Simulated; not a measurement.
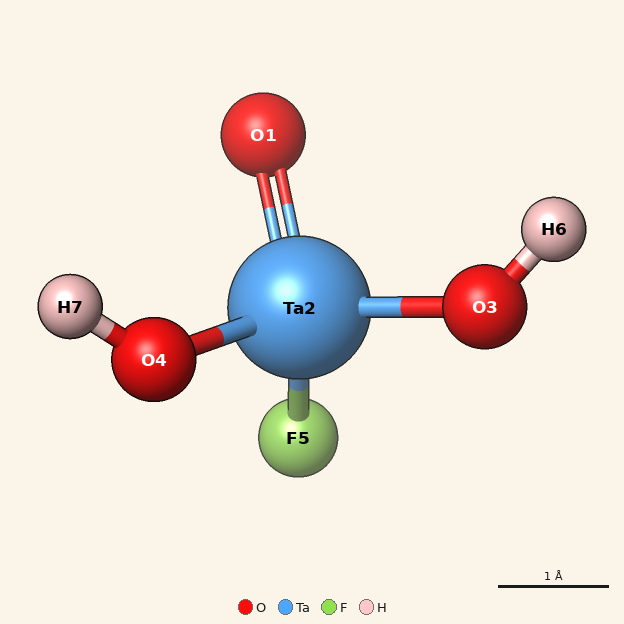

Orthographic view. Atoms fade into the background with distance from the viewer. Charge 0, singlet. The geometry was computed by an optimisation with PBE0-D4/def2-TZVP.

Write a Z-matrix (Å, degrees) in the order of the atom numbers, with these reference atoms: 2 to 1; 3 to 2, 1; 4 to 2, 1, 3; 5 to 2, 1, 4; 6 to 3, 2, 1; 7 to 4, 2, 1.

```
O  
Ta   1   1.717
O    2   1.899   1   108.6
O    2   1.899   1   108.6   3   119.1
F    2   1.885   1   108.7   4   120.5
H    3   0.958   2   130.3   1    -1.3
H    4   0.958   2   130.3   1     1.3
```

Run time: a run of the PBE0-D4/def2-TZVP relaxation behind this (7 atoms in its input) took 78 s (wall time) on 4 threads of AMD EPYC. The host was shared with other jobs. The program was a development build.
